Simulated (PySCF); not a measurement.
**GeHOF: energy and gradient calculation**

The run: energy and gradient calculation of GeHOF, SMILES [OH][Ge][F]. Method and program: B3LYP/6-31G*, RKS (PySCF 2.14.0).

The geometry comes from this level: PBE0-D4/def2-TZVP. Figures and captions count atoms from 1; the log counts them from 0 in places.

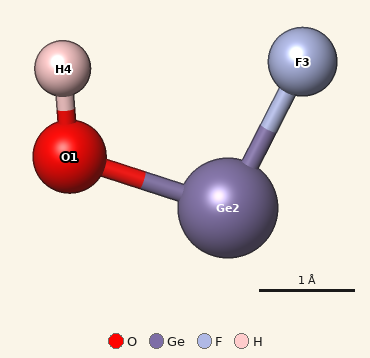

**Figure 1.** The input geometry (ball-and-stick view, seen at a tilt; atoms are numbered from 1 in the order of the input). Sticks mark near contacts. Bond lengths as drawn: F–Ge 1.77 Å, Ge–O 1.77 Å and H–O 0.96 Å.

**Input file (run.py)**
```python
import pyscf.grad
from pyscf import gto, dft

mol = gto.Mole()
mol.atom = '''
O     -1.549009     1.018940    -0.720175
Ge    -0.736804    -1.309580     1.541639
F      2.526375    -1.433924     0.846219
H     -0.135682     1.610803    -1.705856
'''
mol.basis = '6-31g*'
mol.charge = 0
mol.spin = 0
mol.cart = True
mol.verbose = 3
mol.unit = 'bohr'
mol.max_memory = 1860
mol.build()

mf = dft.RKS(mol, xc='b3lyp')
mf.grids.level = 5
mf.conv_tol = 1e-10
mf.kernel()
if not mf.converged:
    mf = mf.newton().run(mf.mo_coeff, mf.mo_occ)

e_tot = mf.e_tot
print('E = %.10f Eh' % e_tot)
grad = mf.Gradients().kernel()
mf.analyze()
```

Run as:
```bash
OMP_NUM_THREADS=1 python run.py
```

**The program's output**
```
converged SCF energy = -2252.49206637269
E = -2252.4920663727 Eh
--------------- RKS gradients ---------------
         x                y                z
0 O     0.0116372487    -0.0056272720     0.0030142869
1 Ge    -0.0010077614     0.0073510149    -0.0075365941
2 F    -0.0027239475     0.0003231328     0.0003630983
3 H    -0.0078976342    -0.0020448011     0.0041682759
----------------------------------------------
**** MO energy ****
MO #1   energy= -398.782841249469  occ= 2
MO #2   energy= -49.8371196376266  occ= 2
MO #3   energy= -44.3631566617411  occ= 2
MO #4   energy= -44.3615068524447  occ= 2
MO #5   energy= -44.3603138151214  occ= 2
MO #6   energy= -24.6608802626854  occ= 2
MO #7   energy= -19.1632037622061  occ= 2
MO #8   energy= -6.26308612034215  occ= 2
MO #9   energy= -4.4369319406629   occ= 2
MO #10  energy= -4.43312919857545  occ= 2
MO #11  energy= -4.42864309783036  occ= 2
MO #12  energy= -1.24750286120957  occ= 2
MO #13  energy= -1.24104220458145  occ= 2
MO #14  energy= -1.23807567321879  occ= 2
MO #15  energy= -1.23437307860353  occ= 2
MO #16  energy= -1.23113296240164  occ= 2
MO #17  energy= -1.12234454840284  occ= 2
MO #18  energy= -0.992628400903925 occ= 2
MO #19  energy= -0.553594009777443 occ= 2
MO #20  energy= -0.47151806722418  occ= 2
MO #21  energy= -0.39971774634701  occ= 2
MO #22  energy= -0.394685222689256 occ= 2
MO #23  energy= -0.354325277611743 occ= 2
MO #24  energy= -0.334400585054242 occ= 2
MO #25  energy= -0.293083268517473 occ= 2
MO #26  energy= -0.0755998417940631 occ= 0
MO #27  energy= 0.00599075518135453 occ= 0
MO #28  energy= 0.0327829384179238 occ= 0
MO #29  energy= 0.103090765581479  occ= 0
MO #30  energy= 0.140203549655632  occ= 0
MO #31  energy= 0.177385159377276  occ= 0
MO #32  energy= 0.242298979007156  occ= 0
MO #33  energy= 0.263658545588192  occ= 0
MO #34  energy= 0.480586893426008  occ= 0
MO #35  energy= 0.491432995886513  occ= 0
MO #36  energy= 0.507573369976548  occ= 0
MO #37  energy= 0.570557819562667  occ= 0
MO #38  energy= 0.731629237776062  occ= 0
MO #39  energy= 0.888768564437437  occ= 0
MO #40  energy= 0.956440648104586  occ= 0
MO #41  energy= 0.979483939293537  occ= 0
MO #42  energy= 1.08315912522904   occ= 0
MO #43  energy= 1.13724633758311   occ= 0
MO #44  energy= 1.22688346354376   occ= 0
MO #45  energy= 1.28754348828812   occ= 0
MO #46  energy= 1.29401935699595   occ= 0
MO #47  energy= 1.358400095733     occ= 0
MO #48  energy= 1.65250714061219   occ= 0
MO #49  energy= 1.73596924762755   occ= 0
MO #50  energy= 1.78460903895639   occ= 0
MO #51  energy= 1.83705872679191   occ= 0
MO #52  energy= 1.86915680363293   occ= 0
MO #53  energy= 1.90836775116722   occ= 0
MO #54  energy= 1.97949328149465   occ= 0
MO #55  energy= 2.01752183518903   occ= 0
MO #56  energy= 2.29068373430721   occ= 0
MO #57  energy= 2.40306075762715   occ= 0
MO #58  energy= 2.44136898566963   occ= 0
MO #59  energy= 3.29805480657508   occ= 0
MO #60  energy= 3.30776910548363   occ= 0
MO #61  energy= 3.34656426818787   occ= 0
MO #62  energy= 3.39529034243382   occ= 0
MO #63  energy= 3.48188164753851   occ= 0
MO #64  energy= 3.67933265349707   occ= 0
MO #65  energy= 3.95518960805583   occ= 0
MO #66  energy= 4.08316374737755   occ= 0
MO #67  energy= 86.7302288517622   occ= 0
 ** Mulliken atomic charges  **
charge of    0O =     -0.59818
charge of    1Ge =      0.70865
charge of    2F =     -0.43241
charge of    3H =      0.32195
Dipole moment(X, Y, Z, Debye): -0.21956,  0.01443,  0.04019
```

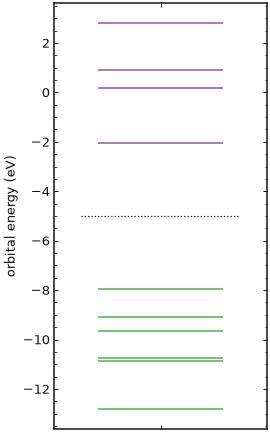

**Figure 2.** Orbital energies near the frontier; the dotted line parts filled from empty levels, and levels within 0.02 eV of each other stand side by side. Highest filled −7.98 eV, lowest empty −2.06 eV, 5.92 eV apart.

**Results in brief**

- outcome: converged
- total energy: −2252.492066 hartree
- basis functions: 67
- largest force: 0.683 eV/Å
- HOMO: −7.98 eV
- LUMO: −2.06 eV
- dipole moment: 0.22 D
- hardware: 1 thread of Arm Neoverse V1, 24 GiB of memory available, shared host
- wall time: 15 s
- peak memory: 0.66 GiB
